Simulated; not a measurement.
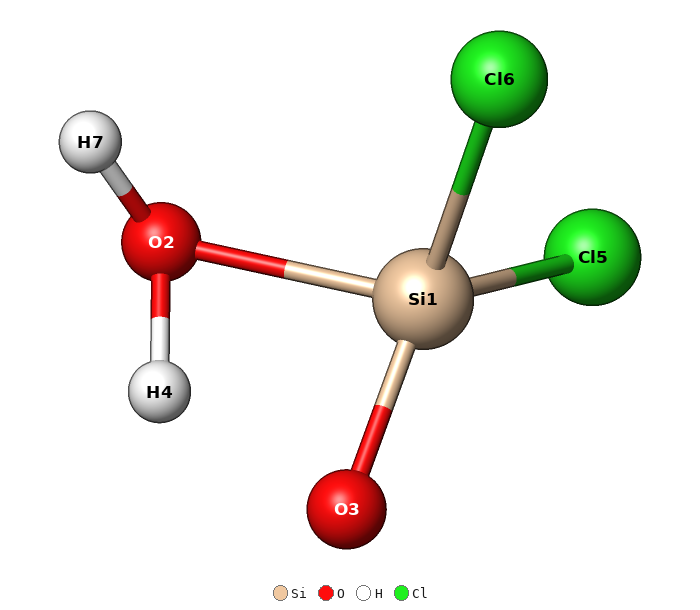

Sticks follow a distance rule. Harmonic vibrations computed with RKS PBE0-D4/def2-TZVP at a stationary point of the same level.

> Is this a minimum or a saddle point?

A first-order saddle point: one imaginary frequency, 774i cm⁻¹.

> How many vibrational modes are there, and where do they lie?

15 modes: 774i, 164, 185, 257, 269, 430, 484, 548, 599, 785, 838, 1180, 1379, 2309, 3821 cm⁻¹.

A run of the PBE0-D4/def2-TZVP vibrational analysis behind this (7 atoms in its input) needed 97 s of wall time on 4 threads of Arm Neoverse V1. The host was shared with other jobs. The program was a development build.
